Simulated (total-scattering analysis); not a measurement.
# Picking out the neighbours of Ni in liquid AlNi

432 atoms of liquid AlNi at 2720 K were simulated by classical molecular dynamics, EAM Ni-Al-H potential (Angelo, Moody and Baskes, Modell. Simul. Mater. Sci. Eng. 3, 289 (1995)). The density is 4.52 g/cm³. All curves are averages over 5.2 ps. F(Q) was worked out twice from the same atoms, with all Ni as ⁵⁸Ni and as ⁶²Ni.

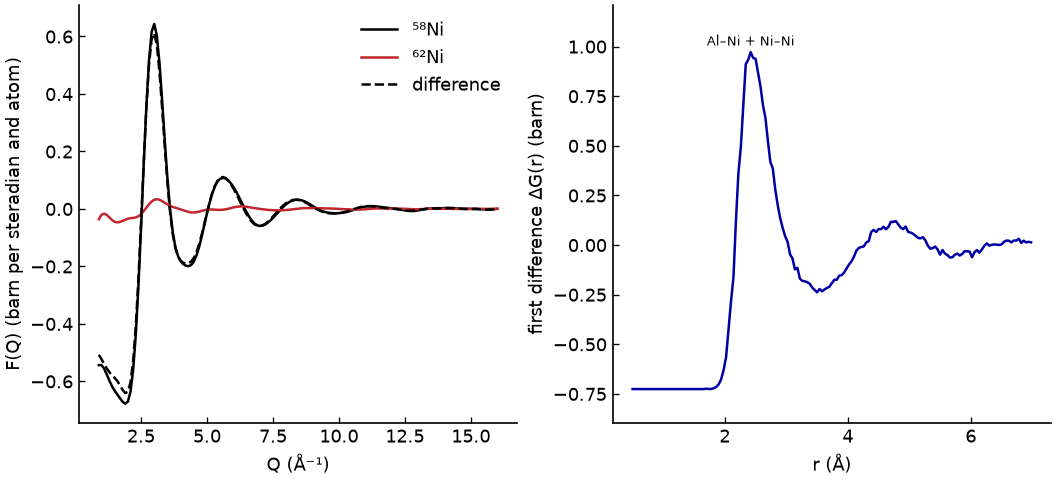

⁵⁸Ni scatters neutrons with a length of 14.40 fm, ⁶²Ni with −8.70 fm. All other atoms scatter as before, so in the difference of the two F(Q) every pair without Ni cancels. What is left weighs Al–Ni with 55 % and Ni–Ni with 45 %. The right panel shows the same difference by distance, taken straight from the pair functions: a peak at 2.42 Å for Al–Ni and Ni–Ni. The negative length of ⁶²Ni turns the waves of its pairs with other elements upside down, where they cancel part of the others: its F(Q) varies much less.

The run (LAMMPS, dynamics of 58060 steps in all, AlNi, 432 atoms) took 40 s on 1 thread of Arm Neoverse V1, shared host.
